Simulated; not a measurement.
# Ge6Mo2W: one candidate of a structure search

Aim: relax a trial structure of Ge6Mo2W and see where it ends.

Computed with an electronic-structure code (DFT PBE, scalar-relativistic, plane waves, PAW, unless a step's input says otherwise).

1 further run of the same task is left out (it didn't finish).

**1. Starting point**

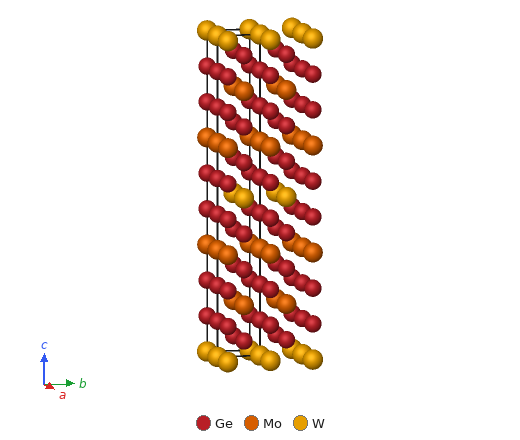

The starting structure, seen slightly off an axis (germanium red, molybdenum orange, tungsten amber). 2×2×1 cells are drawn. Atoms on the faces are drawn again on the opposite ones. The cell drawn here is the conventional one.

Structure file:

```
CELL_PARAMETERS angstrom
-1.78716 1.78716 13.22931
1.78716 -1.78716 13.22931
1.78716 1.78716 -13.22931
ATOMIC_POSITIONS crystal
Ge 0.11110 0.11110 0.00000
Ge 0.77777 0.77777 0.00000
Ge 0.44443 0.44443 0.00000
Ge 0.22223 0.22223 0.00000
Ge 0.88890 0.88890 0.00000
Ge 0.55557 0.55557 0.00000
Mo 0.66667 0.66667 0.00000
Mo 0.33333 0.33333 0.00000
W 0.00000 0.00000 0.00000
```

The start is an ordering of an alloy on its end members' structure types: elements ordered on the sites of the Ge2W type, Mo/W on W (I4/mmm, No. 139).

**2. The guess as it stands, on a coarse mesh**

Contents of input.yaml:

```yaml
crystal:
  lattice:
    - [-1.78716194, 1.78716194, 13.22930565]
    - [1.78716194, -1.78716194, 13.22930565]
    - [1.78716194, 1.78716194, -13.22930565]
  atoms:
    - { symbol: Ge, position: [0.1111, 0.1111, 0.0] }
    - { symbol: Ge, position: [0.77776666, 0.77776666, 0.0] }
    - { symbol: Ge, position: [0.44443333, 0.44443333, 0.0] }
    - { symbol: Ge, position: [0.22223334, 0.22223334, 0.0] }
    - { symbol: Ge, position: [0.8889, 0.8889, 0.0] }
    - { symbol: Ge, position: [0.55556667, 0.55556667, 0.0] }
    - { symbol: Mo, position: [0.66666667, 0.66666667, 0.0] }
    - { symbol: Mo, position: [0.33333333, 0.33333333, 0.0] }
    - { symbol: W, position: [0.0, 0.0, 0.0] }
basis:
  ecutwfc: 420
kpoints:
  mp_grid: { grid: [6, 6, 6] }
hamiltonian:
  xc: pbe
scf:
  occupations: { method: gaussian, width: 0.1 }
  lower_state_search: "off"
output:
  forces: true
  stress: true
  eigenvalues: true
```

Launch:

```bash
> dft run input.yaml --threads 4 --pin off --max-ram 8192MiB --backend cpu --events-out ev --progress --plain --runs-dir out
```

Output, cut to the lines that bear on the results:

```text
Warning: RAYON_NUM_THREADS=4 ignored (pool sized by the plan → 4); use --threads N
[...]
Pseudopotentials: kind: paw
Pseudopotential: Ge, paw, valence charge 14, recommended cutoff 420 eV (normal), Ge.paw
Pseudopotential: Mo, paw, valence charge 14, recommended cutoff 420 eV (normal), Mo.paw
Pseudopotential: W, paw, valence charge 14, recommended cutoff 420 eV (normal), W.paw
Functional definition: PBE
[...]
Crystal: 9 atoms, lattice volume = 169.015 Å³
Basis set: ecut = 420 eV, 3277 PW (Γ), FFT grids on a1+a3, a2+a3, a3, exchange–correlation on 48×48×192 points (8 copies of the dense FFT grid, shifted against one another)
Bands: 76, of which v1, the nominal top of the filled ones, is band 63 counted from 1 (62 counted from 0)
[...]
Entropy (-TS):   -0.026826 eV (-2.981 meV/atom)
Fermi energy:    13.051342 eV
[...]
--- Forces (eV/Å), atoms counted from 1 ---
  atom   1  Ge     0.00000000    -0.00000000     0.80497428
  atom   2  Ge     0.00000000    -0.00000000     0.76698612
  atom   3  Ge    -0.00000000     0.00000000     0.81091325
  atom   4  Ge     0.00000000     0.00000000    -0.76698612
  atom   5  Ge     0.00000000    -0.00000000    -0.80497428
  atom   6  Ge    -0.00000000     0.00000000    -0.81091325
  atom   7  Mo     0.00000000     0.00000000    -0.07092064
  atom   8  Mo     0.00000000    -0.00000000     0.07092064
[...]
--- Stress (GPa, compression-positive) ---
      -20.333520       0.000000      -0.000000
        0.000000     -20.333520      -0.000000
        0.000000       0.000000     -21.907607
  P = ⅓ Tr σ = -20.8582 GPa (-208.582 kbar)
--- Band table (eV; the first three rows and the last of 30) ---
[...]
```

Wall time 5.8 s (4 threads of Intel Xeon at 2.70GHz, shared host); peak memory 0.8 GiB.

Read-out: pressure -20.9 GPa, largest force 0.81 eV/Å, gap on this mesh none (metal). A guess like this is first relaxed loosely on the coarse mesh.

(Continued in part 2 of 3.)
